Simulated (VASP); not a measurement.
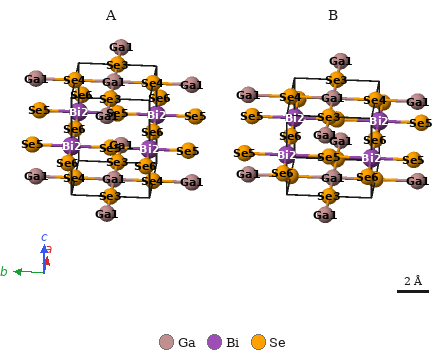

Two geometries of a crystal of GaBiSe$_{4}$ (a generated structure, set up in P4/mmm), drawn at one scale. One is the start of a relaxation, the other its converged end. The picture is a ball-and-stick view of the cell of the calculation, seen from a free direction.

Computed with VASP 6.6.1, Kohn-Sham DFT of a periodic cell, PBE, VASP PAW PBE potentials, recommended. (plane-wave cutoff 520 eV; k-point mesh 3 × 3 × 2; occupations gaussian; smearing width 0.15 eV; no spin polarisation)

Which geometry has the lower energy?

Answer. Structure B is the relaxed one. The run lets cell and atoms move. The atoms keep their places relative to the cell (all moves are under 0.005 Å). The drawn cell changes as follows: a = b 5.080 → 5.512 Å (+8.5 %), c 7.053 → 5.740 Å (−18.6 %); the volume changes by −4.2 %. Among the contacts that change: Se3–Se5 3.526 → 2.870 Å, Ga1–Se3 2.540 → 2.756 Å, Bi2–Se5 2.540 → 2.756 Å. The space group stays P4/mmm (No. 123). The energy falls by 333 meV per atom in 12 geometry steps. All forces vanish by symmetry, so only the cell relaxes. Pressure: 6.75 GPa at the start and 0.06 GPa at the end. It ran on 1 thread of Intel(R) Xeon(R) Platinum 8488C (Sapphire Rapids), with other jobs on the host.

Limits of the set-up: layers or molecules are held without a dispersion correction, so their spacing is unreliable.

The PBE cell relaxation behind this (6 atoms in its input) took 4.4 min (wall time) on one MPI rank of Intel Xeon Platinum 8488C (Sapphire Rapids). Launch command: `mpirun -np 1 vasp_std > vasp.out`. The machine was shared with other jobs.
